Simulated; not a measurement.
Run report: MnAs₂, single-point calculation

The run: single-point calculation of MnAs₂ (Fm-3m, 3 atoms in the cell). Method and program: DFT PBE, scalar-relativistic, plane waves, PAW, spin-polarised.

The structure was made by swapping elements on the sites of another compound; it need not be a known phase. It belongs to a series of runs on one base structure; here: fluorite type (Fm-3m, No. 225). Figures and captions count atoms from 1; the log counts them from 0 in places.

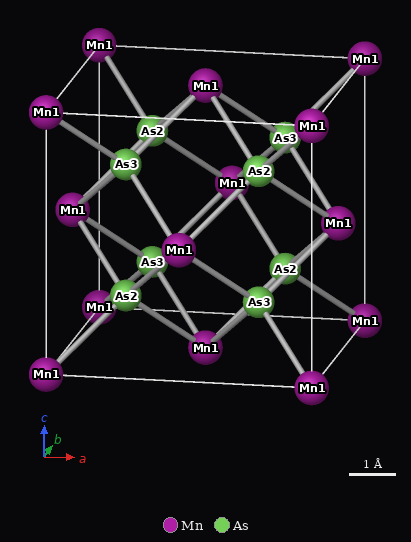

**Figure 1.** The structure as given in the input (ball-and-stick view of the cell 4 times as large as that of the calculation, set on its symmetry axes, seen slightly off an axis; atoms are numbered from 1 in the order of the input). Near neighbours in the crystal (not all of them lie inside the picture): Mn has 8 As at 2.59 Å; As has 4 Mn at 2.59 Å.

Key numbers

| quantity | value |
| --- | --- |
| outcome | converged |
| space group (tolerance 0.01 Å) | Fm-3m (225) |
| electrons treated | 45 |
| free energy | −13611.1098 eV |
| Fermi energy | 12.666 eV |
| gap on the k-point mesh | none (metallic) |
| net moment of the cell | 2.60 μB |
| integrated absolute moment | 3.02 μB |
| pressure | 0.14 GPa |
| largest force (length of the vector) | under 0.001 eV/Å |
| hardware | 1 thread of Intel Xeon @ 2.50GHz (Skylake/Cascade Lake), 128 GiB of memory available, shared host |
| wall time | 7.1 s |
| peak memory | 0.35 GiB |

Input
```yaml
crystal:
  lattice:
    - [0.0, 2.9902135007, 2.9902135007]
    - [2.9902135007, 0.0, 2.9902135007]
    - [2.9902135007, 2.9902135007, 0.0]
  atoms:
    - { symbol: Mn, position: [0.0, 0.0, 0.0], spin: 4.0 }
    - { symbol: As, position: [0.25, 0.25, 0.25] }
    - { symbol: As, position: [0.75, 0.75, 0.75] }
basis:
  ecutwfc: 420
kpoints:
  mp_grid: { grid: [6, 6, 6] }
hamiltonian:
  xc: pbe
scf:
  occupations: { method: gaussian, width: 0.1 }
  lower_state_search: "off"
output:
  forces: true
  stress: true
  eigenvalues: true
  populations: true
magnetization:
  spin_polarized: true
```

Run as:
```bash
dft run input.yaml --threads 1 --pin off --max-ram 2560MiB --backend cpu --events-out ev --progress --plain --runs-dir out
```

Output
```
Engine: dft, x86_64-unknown-linux-gnu
Pseudopotentials: kind: paw
Pseudopotential: Mn, paw, valence charge 15, recommended cutoff 420 eV (normal), Mn.paw
Pseudopotential: As, paw, valence charge 15, recommended cutoff 420 eV (normal), As.paw
Functional definition: PBE
  parameter kappa = 0.804
  parameter beta = 0.06672455060314922
  exchange = pbe_x(kappa = kappa, mu = beta*pi^2/3)
  correlation = pbe_c(beta = beta)
Crystal: 3 atoms, lattice volume = 53.473 Å³
Basis set: ecut = 420 eV, 1037 PW (Γ), exchange–correlation on 60×60×60 points (8 copies of the dense FFT grid, shifted against one another)
Bands: 30, of which v1, the nominal top of the filled ones, is band 23 counted from 1 (22 counted from 0)
Symmetry: 48 space group operations
Space group: Fm-3m (ITA 225), of the structure as read, at distance tolerance 3.8e-5 Å
Magnetic group: BNS 225.116 (UNI 1618), of the structure as read, at distance tolerance 3.8e-5 Å
k-points: 16 of 216
Non-local potential: Mn, projectors of the file, l = 0: 3, l = 1: 2, l = 2: 3, l = 3: 1
Non-local potential: As, projectors of the file, l = 0: 2, l = 1: 2, l = 2: 3, l = 3: 1
PAW form: soft (Blöchl's): semilocal exchange-correlation on the pseudo side does not see the compensation charge
PAW one-centre angular grid: Mn, 590 points (default); XC on 64 Gauss nodes
PAW one-centre angular grid: As, 590 points (default); XC on 64 Gauss nodes
Initial density: superposition of atomic densities (chi_scale 0.1, normalization cell, long waves kept (reshape's long-wave potential 0.00 eV rms))
Starting moments: Σ|m| = 4 μB on 1 of 3 sites
Initial wavefunctions: pseudopotential atomic-orbital guess
Functional: x = pbe(κ = 0.804, μ = 0.2195149727645171), c = pbe(β = 0.06672455060314922)
SCF iter   1: F=—  HF=-13613.446034 eV  |F-HF|=—  |Δ(HF+E_count)|=         —  Δρ=1.69e-1 (↑4.02e-2 ↓1.69e-1)  dr2=2.81e1  dr2_m=2.42e0  M=2.107 μB ∫|m|=2.401 μB  β_m=0.30  ethr=3.10e-3  ⟨swp⟩=4.7  Hψ=3357  notcnv=0
preconditioner: auto → Kerker (q_TF=auto, 2.651 Å⁻¹)  [metal: Δε(μ)=0.054 eV  Ē_g=9.274 eV  σ=0.100 eV  W_gap=0.29  n_scr=14 (ndim 8)  ℏωp=20.9 eV  f_vac=0.008  D(μ)=4.72/eV (n_scr^D=58)]
spin=Collinear: Kerker preconditioning applied to the charge; magnetization (m = ρ↑ − ρ↓) channel mixes plain (no charge-response kernel on spin).
SCF iter   2: F=—  HF=-13611.474093 eV  |F-HF|=—  |Δ(HF+E_count)|=    1.97e0  Δρ=8.40e-2 (↑8.40e-2 ↓2.19e-2)  dr2=2.53e0  dr2_m=8.97e-1  M=2.818 μB ∫|m|=3.402 μB  β_m=0.30  ethr=3.10e-3  ⟨swp⟩=3.2  Hψ=2282  notcnv=0  defer=63
Mixer restart at iter 2: flushing history
spin-set hold released at iteration 2 (the charge has settled, or the pull on large starting moments outlasts its swing): the magnetisation degrees of freedom join the quasi-Newton model from the next iteration; the mixer history was flushed
SCF iter   3: F=—  HF=-13611.151914 eV  |F-HF|=—  |Δ(HF+E_count)|=   3.22e-1  Δρ=3.66e-2 (↑2.69e-2 ↓3.66e-2)  dr2=8.08e-1  dr2_m=4.10e-1  M=2.718 μB ∫|m|=3.275 μB  β_m=0.35  ethr=3.10e-3  ⟨swp⟩=2.5  Hψ=2091  notcnv=0  defer=62
SCF iter   4: F=—  HF=-13611.120513 eV  |F-HF|=—  |Δ(HF+E_count)|=   3.14e-2  Δρ=2.79e-2 (↑2.79e-2 ↓2.13e-2)  dr2=3.08e-1  dr2_m=2.39e-1  M=2.692 μB ∫|m|=3.253 μB  β_m=0.51  ethr=1.80e-3  ⟨swp⟩=2.0  Hψ=1119  notcnv=0  defer=61
SCF iter   5: F=—  HF=-13611.110454 eV  |F-HF|=—  |Δ(HF+E_count)|=   1.01e-2  Δρ=1.07e-2 (↑1.07e-2 ↓5.03e-3)  dr2=5.60e-2  dr2_m=2.12e-2  M=2.631 μB ∫|m|=3.132 μB  β_m=0.84  ethr=6.85e-4  ⟨swp⟩=2.1  Hψ=1624  notcnv=0  defer=61
SCF iter   6: F=—  HF=-13611.108690 eV  |F-HF|=—  |Δ(HF+E_count)|=   1.76e-3  Δρ=2.08e-3 (↑1.67e-3 ↓2.08e-3)  dr2=9.75e-3  dr2_m=4.14e-5  M=2.601 μB ∫|m|=3.030 μB  β_m=0.92  ethr=1.25e-4  ⟨swp⟩=2.1  Hψ=1589  notcnv=0  defer=61
SCF iter   7: F=—  HF=-13611.109473 eV  |F-HF|=—  |Δ(HF+E_count)|=   7.82e-4  Δρ=1.38e-3 (↑1.38e-3 ↓1.25e-3)  dr2=4.48e-3  dr2_m=9.51e-6  M=2.598 μB ∫|m|=3.021 μB  β_m=0.96  ethr=2.17e-5  ⟨swp⟩=1.8  Hψ=1364  notcnv=0  defer=61
SCF iter   8: F=—  HF=-13611.109762 eV  |F-HF|=—  |Δ(HF+E_count)|=   2.89e-4  Δρ=3.87e-4 (↑2.43e-4 ↓3.87e-4)  dr2=2.59e-4  dr2_m=1.34e-5  M=2.597 μB ∫|m|=3.018 μB  β_m=0.82  ethr=9.96e-6  ⟨swp⟩=2.0  Hψ=1405  notcnv=0  defer=61
SCF iter   9: F=—  HF=-13611.109783 eV  |F-HF|=—  |Δ(HF+E_count)|=   2.13e-5  Δρ=4.49e-4 (↑2.80e-4 ↓4.49e-4)  dr2=2.66e-4  dr2_m=4.65e-6  M=2.597 μB ∫|m|=3.017 μB  β_m=0.91  ethr=5.75e-7  ⟨swp⟩=2.0  Hψ=1487  notcnv=0  defer=61
SCF iter  10: F=—  HF=-13611.109806 eV  |F-HF|=—  |Δ(HF+E_count)|=   2.32e-5  Δρ=2.22e-4 (↑2.22e-4 ↓7.80e-5)  dr2=4.97e-5  dr2_m=2.69e-6  M=2.598 μB ∫|m|=3.018 μB  β_m=0.95  ethr=5.75e-7  ⟨swp⟩=2.0  Hψ=1068  notcnv=0  defer=61
SCF iter  11: F=—  HF=-13611.109805 eV  |F-HF|=—  |Δ(HF+E_count)|=   7.09e-7  Δρ=8.72e-5 (↑8.72e-5 ↓2.45e-5)  dr2=6.57e-6  dr2_m=5.07e-7  M=2.598 μB ∫|m|=3.019 μB  β_m=0.98  ethr=1.11e-7  ⟨swp⟩=1.1  Hψ=915  notcnv=0  defer=61
SCF iter  12: F=—  HF=-13611.109805 eV  |F-HF|=—  |Δ(HF+E_count)|=   2.40e-7  Δρ=1.21e-5 (↑1.21e-5 ↓3.31e-6)  dr2=1.33e-7  dr2_m=1.11e-8  M=2.598 μB ∫|m|=3.020 μB  β_m=0.99  ethr=1.46e-8  ⟨swp⟩=1.7  Hψ=937  notcnv=0  defer=61
SCF iter  13: F=-13611.109805 eV  HF=-13611.109805 eV  |F-HF|=8.71e-10  |Δ(HF+E_count)|=   6.75e-9  Δρ=5.19e-7 (↑5.19e-7 ↓4.45e-7)  dr2=5.69e-10  dr2_m=4.20e-12  M=2.598 μB ∫|m|=3.020 μB  ethr=2.22e-10  ⟨swp⟩=9.1  Hψ=3632  notcnv=0
SCF 1 converged in 13 iterations: F = -13611.109805 eV  dr2 = 5.69e-10
  greatest PAW one-centre occupation: 1.001 electrons in one spin orbital (limit 2), on the Mn atom at site 0 (counted from 0), in its partial waves of l = 1
```

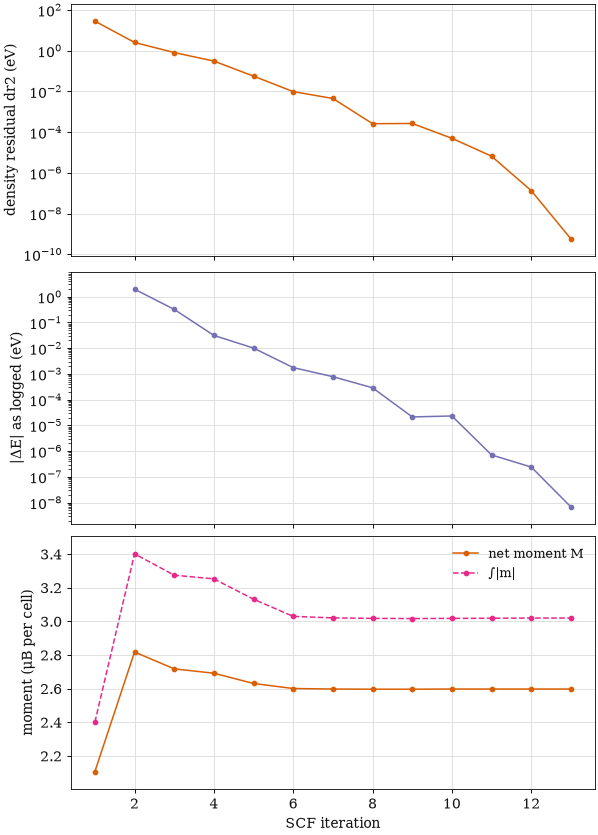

**Figure 2.** Convergence of the self-consistent field: density residual dr2, size of the energy change and magnetic moment against the SCF iteration. The residual falls almost steadily, with no more than small rises. The net moment goes from 2.1 to 2.6 μB per cell.

```
SCF converged after 13 iterations
Magnetization: 2.5981 μB (23.7990 up, 21.2010 down)
Absolute magnetization: 3.0203 μB (∫|ρ↑−ρ↓|, with the PAW one-centre terms)
Spin contamination: 0.1473 ħ² per cell (⟨S²⟩ above its minimum at these occupations)
Per-site moments (μB) at R_I (Å): [(2.6069578323848974, 1.0682103524174764), (-0.07041434389821546, 1.0682103524174766), (-0.0704143438982156, 1.0682103524174764)]
Free energy (F): -13611.109805 eV
Harris-Foulkes:  -13611.109805 eV  (|F-HF|=8.71e-10)
Internal energy: -13611.103860 eV  (E = F + TS)
E sigma→0 (E₀):  -13611.106833 eV
Entropy (-TS):   -0.005945 eV (-1.982 meV/atom)
Fermi energy:    12.665813 eV
--- Per-component energies (eV) ---
  E_band       = -670.367953
  E_kinetic    = 511.634306
  E_local      = -5249.396419  (includes V_loc(G=0)·N_el)
  E_nonlocal   = -1096.641811
  E_hartree    = 2652.993409
  E_xc         = -272.506254
  E_vxc        = -304.525921  (∫ρ·V_xc dr)
  E_paw        = -4972.114879  (= ΣΔE_a)
  E_vpaw       = 162.575779  (= ΣTr[D̂ρ^β])
  E_aug_tail   = 0.000000  (compensation charges beyond the density's cutoff)
  E_ewald      = -5185.072213
  E_smearing   = -0.005945  (= −TS)
  E_closure    = -0.000000  (closes the sum)
  Σ components = -13611.109805   (vs F -13611.109805, Δ=0.00e0)
--- Forces (eV/Å), atoms counted from 1 ---
  atom   1  Mn    -0.00000000     0.00000000    -0.00000000
  atom   2  As    -0.00000000     0.00000000    -0.00000000
  atom   3  As     0.00000000    -0.00000000    -0.00000000
  max |Σ_I F_I| component: 5.78e-19 eV/Å
--- Stress (GPa, compression-positive) ---
        0.144486      -0.000000       0.000000
       -0.000000       0.144486      -0.000000
        0.000000       0.000000       0.144486
  P = ⅓ Tr σ = 0.1445 GPa (1.445 kbar)
--- Band table (eV; the first three rows and the last of 32) ---
  k-point 0 ↑: bands = ["-67.8633", "-36.6262", "-36.6262", "-36.6262", "-23.0975", "-23.0975", "-23.0849", "-23.0849", "-23.0849", "-23.0660", "-23.0660", "-23.0660", "-23.0426", "-23.0426", "-1.2360", "5.4087", "8.1751", "8.1751", "8.1751", "10.3119", "10.3119", "14.0547", "14.0547", "14.0547", "14.3500", "14.3500", "14.3500", "16.7429", "16.7429", "16.7429"]
  k-point 1 ↑: bands = ["-67.8633", "-36.6266", "-36.6262", "-36.6262", "-23.0938", "-23.0938", "-23.0840", "-23.0835", "-23.0835", "-23.0672", "-23.0672", "-23.0670", "-23.0463", "-23.0463", "-0.9341", "4.4397", "8.3210", "8.3210", "9.2104", "10.2126", "10.2126", "12.1129", "13.1192", "13.1192", "14.2704", "14.4556", "14.4556", "17.5481", "17.5796", "17.5796"]
  k-point 2 ↑: bands = ["-67.8633", "-36.6273", "-36.6263", "-36.6263", "-23.0838", "-23.0838", "-23.0810", "-23.0800", "-23.0800", "-23.0705", "-23.0705", "-23.0704", "-23.0563", "-23.0563", "-0.0671", "2.8464", "8.6451", "8.6451", "10.1674", "10.1674", "10.3472", "10.7774", "11.8190", "11.8190", "13.2708", "14.2966", "14.2966", "18.9544", "19.5439", "19.5439"]
  k-point 15 ↓: bands = ["-65.0308", "-33.8506", "-33.8499", "-33.8496", "-23.1035", "-23.0955", "-23.0948", "-23.0890", "-23.0861", "-23.0859", "-23.0836", "-23.0785", "-23.0724", "-23.0627", "1.3398", "2.1816", "6.4265", "7.5244", "9.5194", "11.4379", "12.0378", "13.2862", "13.6594", "14.2252", "15.4515", "16.8835", "17.4501", "18.1805", "20.3729", "22.4437"]
--- Löwdin populations: 3 sites ---
  site symbol       q [e]    m [muB]
     0     Mn     14.3573     2.7984
     1     As     15.2148    -0.1193
     2     As     15.2148    -0.1193
  spilling = 0.004736 (of n_electrons = 45.000000)
```

File populations.tsv
```
# site	symbol	l	j	q_up	q_dn
# orbitals = lowdin
# n_electrons = 45.000000
# spilling = 0.004736
0	Mn	0_3S	-	0.999255	0.999389
0	Mn	0_4S	-	0.268733	0.229008
0	Mn	1_3P	-	2.998318	2.997795
0	Mn	2_3D	-	4.311505	1.553265
1	As	0_4S	-	0.909751	0.887669
1	As	1_4P	-	1.638323	1.779889
1	As	2_3D	-	4.999657	4.999519
2	As	0_4S	-	0.909751	0.887669
2	As	1_4P	-	1.638323	1.779889
2	As	2_3D	-	4.999657	4.999519
```

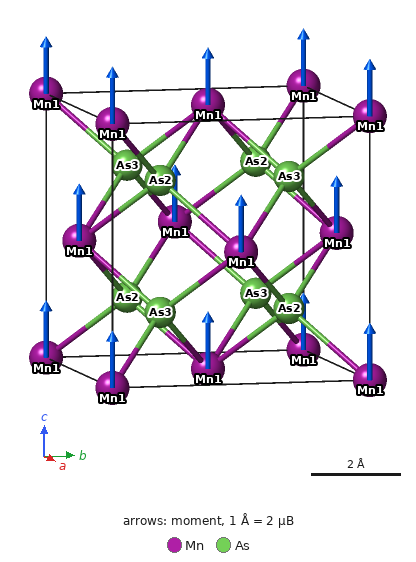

**Figure 3.** Magnetic moments of the sites as blue arrows (ball-and-stick view of the cell 4 times as large as that of the calculation, set on its symmetry axes, seen slightly off an axis; atoms are numbered from 1 in the order of the input); small moments hardly show. The run is collinear, so the axis drawn is arbitrary. Site moments: Mn1 (2.61 μB); As2, As3 (−0.07 μB). They are counted near the atoms and needn't add up to the moment of the cell.

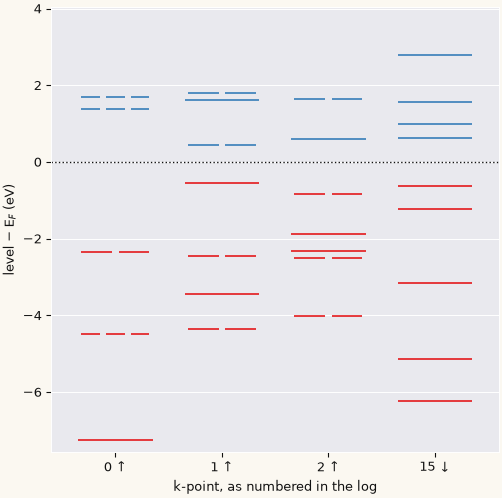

**Figure 4.** Kohn–Sham levels near the Fermi level (dotted) at the few k-points that the log prints; levels within 0.02 eV of each other stand side by side. The system is metallic on the full mesh.
